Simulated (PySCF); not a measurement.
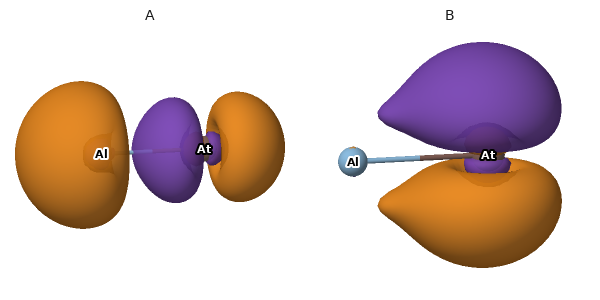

The picture shows: AlAt. Two frontier orbitals, each drawn at the value that holds 80 % of its norm (orange and purple are the two phases), in no order; of a degenerate pair one member is drawn.

Core potentials replace the inner electrons of At.

Computed with PySCF 2.14.0, PBE0/def2-SVPD, non-relativistic Hamiltonian with scalar-relativistic core potentials where named, at a bond length of 2.659 Å.

Label each orbital by symmetry, say whether it is occupied, and order them by energy.

Answer. Orbital B: π, occupied, −7.32 eV; mainly on At (95 %).
Orbital A: σ, occupied, −6.68 eV; shared between the atoms (Al 60 %, At 40 %).
